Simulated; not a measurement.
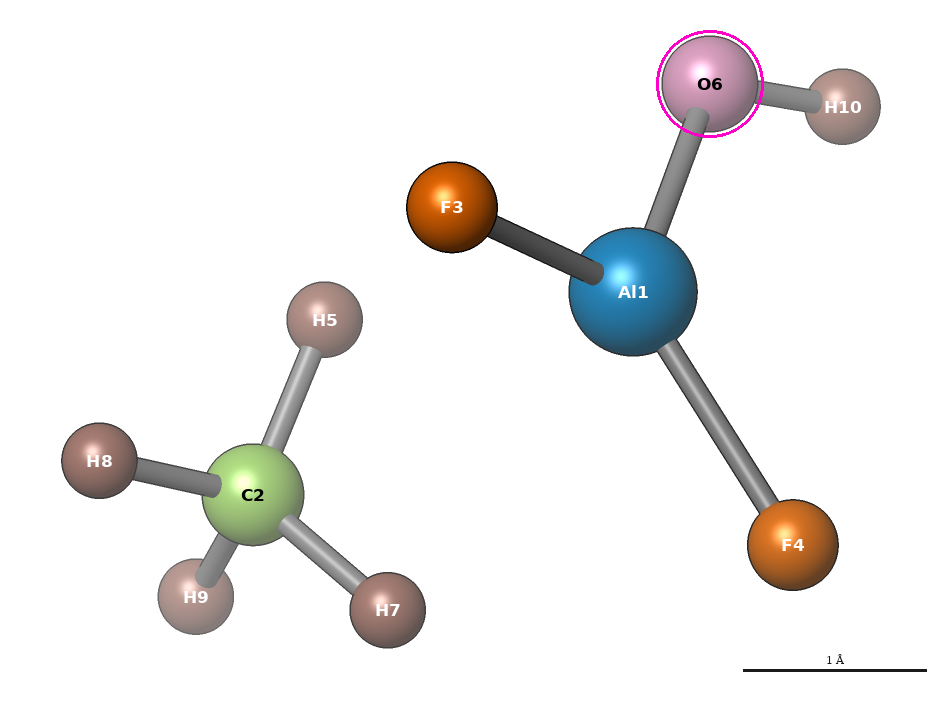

Orthographic view. Depth is shown by fading: the farther an atom, the more it takes the colour of the background. The geometry was computed by an optimisation with PBE0-D4/def2-TZVP.

Question: Which atoms are bonded to the circled atom?

Answer: The circled atom is O6; it is bonded to Al1, H10.

Question: Of C2 and H8, which is nearer the viewer?

Answer: H8; the bond to C2 points away from the viewer, so it looks shorter than its 1.09 Å.

Question: Which atom is nearest the viewer?

Answer: F3, 2.0 Å in front of the mean position.

The PBE0-D4/def2-TZVP run behind this (10 atoms in its input) took 3.1 min (wall time) on 4 threads of Intel Xeon at 2.5 GHz. The host was shared, so the time is rough. The program was a development build.
